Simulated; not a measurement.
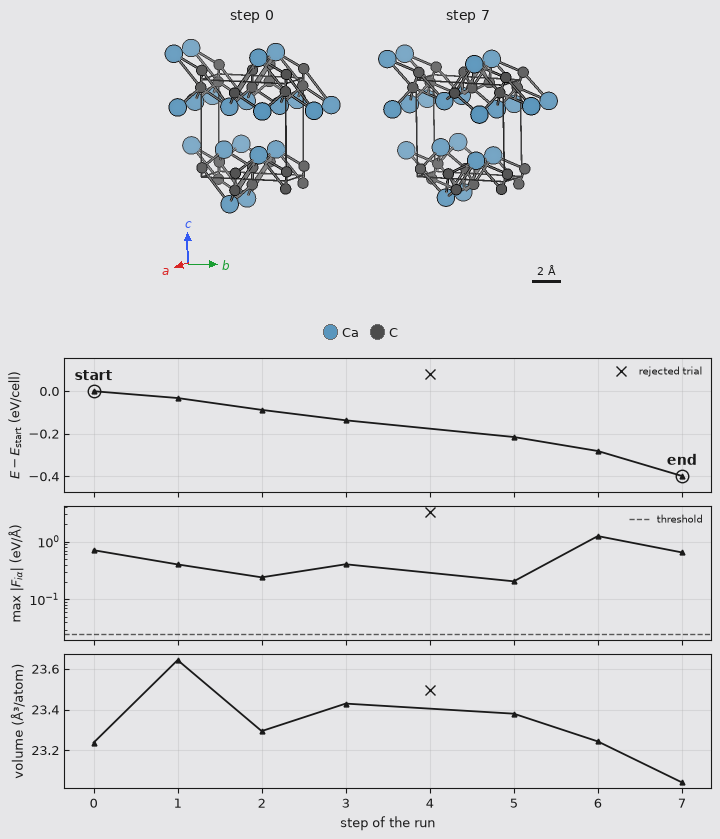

First and last geometry of a relaxation of crystalline CaC (a generated structure, set up in P1) (coarse preliminary run), with the history of the run. A ball-and-stick model of the cell of the calculation, seen slightly off an axis.

Theory: DFT PBE, scalar-relativistic, plane waves, PAW.

Input
```yaml
crystal:
  lattice:
    - [3.9123681854, 0.0362097299, 0.016856376]
    - [0.0627170918, 6.6040227871, -0.0181551105]
    - [0.0317051283, -0.0197153083, 7.1957169444]
  atoms:
    - { symbol: Ca, position: [1.0029051416, 0.3328444649, 0.7353561531] }
    - { symbol: Ca, position: [0.5067757089, 0.8253464692, 0.7373331554] }
    - { symbol: Ca, position: [0.4799613672, 0.1605508595, 0.2572402106] }
    - { symbol: Ca, position: [-0.0036501855, 0.6765222595, 0.2520534946] }
    - { symbol: C, position: [0.4904161742, 0.4949551271, 0.912517255] }
    - { symbol: C, position: [0.9986839458, -0.0056971104, 0.9192148618] }
    - { symbol: C, position: [0.0150849585, 0.0099010447, 0.0959376641] }
    - { symbol: C, position: [0.5098228894, 0.5055768854, 0.0903472053] }
basis:
  ecutwfc: 420
kpoints:
  mp_grid: { grid: [6, 4, 4] }
hamiltonian:
  xc: pbe
scf:
  occupations: { method: gaussian, width: 0.2 }
  lower_state_search: "off"
output:
  forces: true
  stress: true
  eigenvalues: true
relax:
  adjacent_minimum: "off"
  f_tol: 0.025
  max_steps: 60
  cell: { stress_tol: 0.25 }
```

Command:
```bash
dft run input.yaml --threads 1 --pin off --max-ram 2048MiB --backend cpu --events-out ev --progress --plain --runs-dir out
```

Did the run converge, and what did it change?

Answer. The run was cut off at its time limit before the relaxation converged, so the last structure is only a point on the way. After 6 accepted moves (7 points after the start) the energy has fallen by 0.398 eV per cell of the calculation. The largest force component goes from 0.71 to 0.65 eV/Å. The pressure goes from 0.12 to −0.23 GPa. The line search rejected the trial step at point 4 of the run. The largest move relative to the cell is that of Ca1, 0.46 Å roughly along +c. Largest moves by element: Ca 0.46 Å, C 0.33 Å. Cell: a 3.913 → 3.820 Å (−2.4 %), b 6.604 → 6.768 Å (+2.5 %), c 7.196 → 7.135 Å (−0.8 %), α 90.3° → 91.8°, β 89.5° → 88.8°, γ 88.9° → 89.9°. Volume −0.8 %. Some distances before and after: Ca1–C7 3.368 → 2.828 Å, Ca1–C8 3.369 → 2.841 Å, Ca1–C8 (another image) 3.450 → 2.956 Å, Ca4–C5 3.308 → 2.835 Å. Bond angles that change, for instance: Ca3–C8–C5 114.5° → 154.1°, Ca2–C5–C8 116.9° → 154.5°, Ca1–C6–C7 116.1° → 85.5°. The space group stays P1 (No. 1). Cost: 4.8 min on 1 thread of Intel(R) Xeon(R) Platinum 8259CL CPU @ 2.50GHz (Skylake/Cascade Lake), on a shared host, peak memory 0.59 GiB.
